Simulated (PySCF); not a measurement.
# C4H10BrClSi2: NMR shielding calculation

C4H10BrClSi2, computed with GIAO PBE0/pcSseg-1 NMR shielding, non-relativistic, gas phase (PySCF 2.14.0).

The geometry comes from this level: GFN2-xTB. It belongs to a series of runs on one base structure; here: H on Si replaced by Br. Figures and captions count atoms from 1; the log counts them from 0 in places.

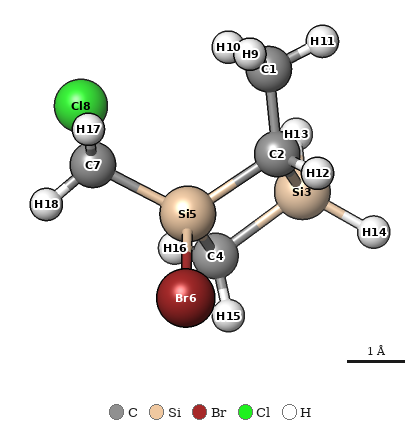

Fig. 1: The input geometry (ball-and-stick view, seen at a tilt; atoms are numbered from 1 in the order of the input). Bond lengths as drawn: Br–Si 2.24 Å, C–C 1.52 Å, C–Cl 1.78 Å, C–H 1.09 Å, C–Si 1.90 to 1.94 Å and H–Si 1.46 Å.

### Input
```
{"job": {"kind": "nmr", "xc": "PBE0", "basis": "pcSseg-1"}, "charge": 0, "multiplicity": 1}
C      1.566197    -0.719787     1.164520
C      1.073761    -0.421966    -0.246717
Si     1.131080     1.423048    -0.828504
C     -0.743159     1.287226    -1.250077
Si    -0.814215    -0.492492    -0.571847
Br    -1.393925    -2.021950    -2.109039
C     -1.984454    -0.828399     0.892157
Cl    -1.802831     0.472566     2.098045
H      1.411765    -1.766867     1.423724
H      1.043005    -0.108047     1.895491
H      2.630833    -0.506979     1.246252
H      1.614585    -1.073109    -0.938094
H      1.410349     2.351327     0.262329
H      1.987357     1.650657    -1.989113
H     -0.970897     1.370173    -2.309375
H     -1.379100     2.000401    -0.734036
H     -1.759822    -1.766877     1.393653
H     -3.029288    -0.842609     0.588975
```

The first line tells a small driver script what to run in PySCF; the rest is the geometry in Å.

Machine: 1 CPU thread, shared host.

Run as:
```bash
OMP_NUM_THREADS=1 python <driver script> task.json out
```

### The program's output
```
coarse grid: 71912 points
cycle   1  E = -3770.5545126035  dE = -5.329e-01  |g| = 8.398e-01  |ddm| = 4.012e+00
cycle   2  E = -3770.5245104494  dE =  3.000e-02  |g| = 6.888e-01  |ddm| = 1.114e+00
cycle   3  E = -3770.6203280358  dE = -9.582e-02  |g| = 2.010e-01  |ddm| = 8.403e-01
cycle   4  E = -3770.6307949575  dE = -1.047e-02  |g| = 3.936e-02  |ddm| = 2.386e-01
cycle   5  E = -3770.6311238053  dE = -3.288e-04  |g| = 1.187e-02  |ddm| = 4.867e-02
cycle   6  E = -3770.6311581337  dE = -3.433e-05  |g| = 1.745e-03  |ddm| = 1.260e-02
cycle   7  E = -3770.6311586744  dE = -5.407e-07  |g| = 6.773e-04  |ddm| = 2.454e-03
final grid: 147224 points
cycle   8  E = -3770.6311870652  dE = -2.001e-08  |g| = 8.156e-04  |ddm| = 3.171e-03
cycle   9  E = -3770.6311869076  dE =  1.576e-07  |g| = 1.113e-03  |ddm| = 2.169e-03
cycle  10  E = -3770.6311872447  dE = -3.372e-07  |g| = 7.835e-05  |ddm| = 1.253e-03
cycle  11  E = -3770.6311872460  dE = -1.239e-09  |g| = 7.216e-06  |ddm| = 8.559e-05
cycle  12  E = -3770.6311872460  dE = -9.095e-13  |g| = 3.899e-06  |ddm| = 1.251e-05
```

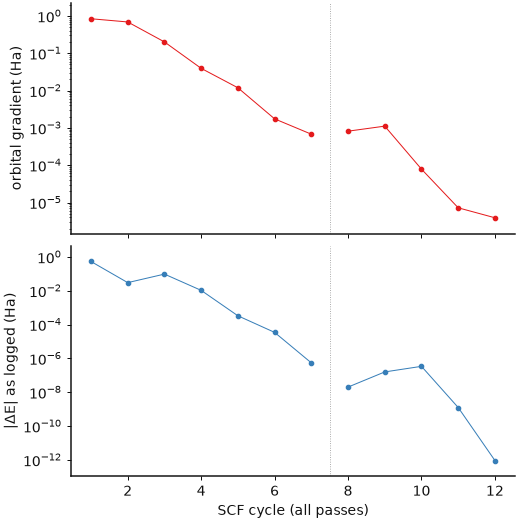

Fig. 2: Convergence of the self-consistent field: orbital gradient and size of the energy change against the SCF cycle. The dotted line marks the change from a coarse to the final integration grid. The first 7 cycles use a coarse grid, the final grid takes over at cycle 8, and the field converges after 12 cycles in all.

```
converged SCF energy = -3770.6311872460

GIAO shielding tensors (ppm)
atom      isotropic    diamagn.    paramagn.     s11        s22        s33       span
  0 C      173.603     243.687     -70.084    162.164    172.808    185.836     23.673
  1 C      159.463     258.227     -98.765    127.992    162.173    188.222     60.230
  2 Si     388.998     880.740    -491.741    353.170    395.503    418.322     65.152
  3 C      181.741     259.171     -77.430    156.641    185.378    203.204     46.563
  4 Si     313.146     877.891    -564.745    262.237    335.906    341.295     79.058
  5 Br    2535.264    3125.692    -590.428   2346.016   2458.227   2801.549    455.533
  6 C      151.295     254.177    -102.883    127.324    139.149    187.411     60.086
  7 Cl     925.802    1147.586    -221.784    829.532    863.486   1084.388    254.856
  8 H       30.328      29.293       1.036     25.583     28.149     37.252     11.669
  9 H       29.870      29.866       0.004     24.560     30.931     34.119      9.558
 10 H       30.441      28.490       1.952     24.977     27.686     38.660     13.683
 11 H       29.821      32.129      -2.307     26.220     29.786     33.459      7.238
 12 H       27.306      29.632      -2.326     24.698     25.044     32.175      7.477
 13 H       26.914      29.578      -2.664     23.851     23.961     32.930      9.079
 14 H       30.812      30.095       0.717     26.163     28.596     37.679     11.516
 15 H       30.367      30.923      -0.556     26.049     28.111     36.940     10.891
 16 H       28.364      30.263      -1.898     23.021     28.416     33.657     10.636
 17 H       28.512      29.168      -0.656     21.656     29.105     34.775     13.119
```

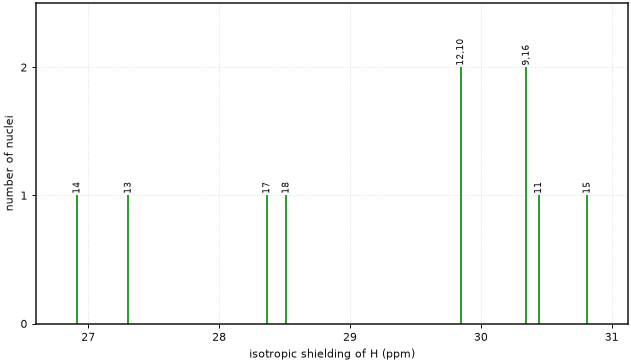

Fig. 3: Isotropic shieldings of the hydrogen nuclei in this fixed geometry, labelled by atom number; shielding grows to the right, so chemical shift grows to the left. The least shielded is H14 (26.9 ppm), the most shielded H15 (30.8 ppm).

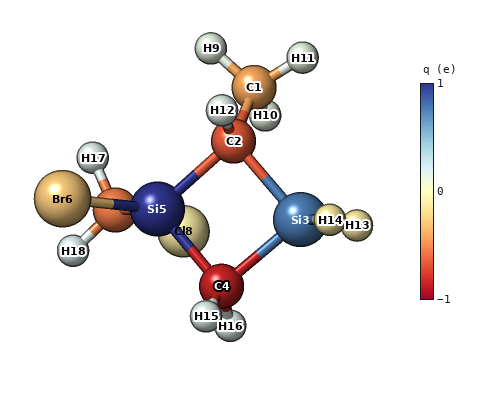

Fig. 4: IAO charges, as the colour of each atom (ball-and-stick view, seen at a tilt; atoms are numbered from 1 in the order of the input). By element: C −0.84 to −0.40, Si +0.75 to +0.99, Br −0.27, Cl −0.09 and H −0.12 to +0.18 e.

### Results in brief

- outcome: converged
- total energy: −3770.631187 hartree
- HOMO: −7.66 eV
- LUMO: −0.13 eV
- dipole moment: 0.58 D
- isotropic shielding, C: 151.3 to 181.7 ppm
- isotropic shielding, Si: 313.1 to 389.0 ppm
- isotropic shielding, Br: 2535.3 ppm
- isotropic shielding, Cl: 925.8 ppm
- isotropic shielding, H: 26.9 to 30.8 ppm
- wall time: 1.7 min
- peak memory: 1 GiB

### Remarks

Spin–orbit coupling is left out, which matters for the heavy atoms.

Hardware used: one thread of Arm Neoverse N1. The machine was shared with other jobs.
